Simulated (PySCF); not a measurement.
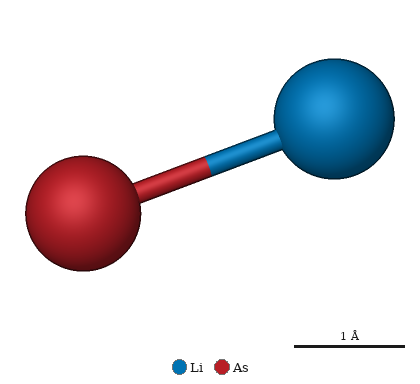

A diatomic species, drawn at its PBE0/3-21G (UKS) bond length. The species is neutral and a spin triplet. Singly occupied orbitals: π↑↑. Program: PySCF 2.14.0; non-relativistic.

Give the equilibrium distance, the harmonic wavenumber and the dissociation energy to ground-configuration atoms with B2PLYP/3-21G (UKS); CCSD(T)/3-21G (UHF); CCSD/3-21G (UHF); HF/3-21G (UHF); MP2/3-21G (UHF); PBE0/3-21G (UKS); r2SCAN/3-21G (UKS).

The species is LiAs.

```json
{"level": "B2PLYP/3-21G (UKS)", "r_e (Å)": "2.472", "ω_e (cm⁻¹)": "434", "D_e (eV)": "1.45"}
{"level": "CCSD(T)/3-21G (UHF)", "r_e (Å)": "2.525", "ω_e (cm⁻¹)": "403", "D_e (eV)": "1.03"}
{"level": "CCSD/3-21G (UHF)", "r_e (Å)": "2.525", "ω_e (cm⁻¹)": "400", "D_e (eV)": "1.00"}
{"level": "HF/3-21G (UHF)", "r_e (Å)": "2.512", "ω_e (cm⁻¹)": "405", "D_e (eV)": "0.46"}
{"level": "MP2/3-21G (UHF)", "r_e (Å)": "2.505", "ω_e (cm⁻¹)": "431", "D_e (eV)": "0.86"}
{"level": "PBE0/3-21G (UKS)", "r_e (Å)": "2.467", "ω_e (cm⁻¹)": "437", "D_e (eV)": "1.57"}
{"level": "r2SCAN/3-21G (UKS)", "r_e (Å)": "2.483", "ω_e (cm⁻¹)": "425", "D_e (eV)": "1.63"}
```
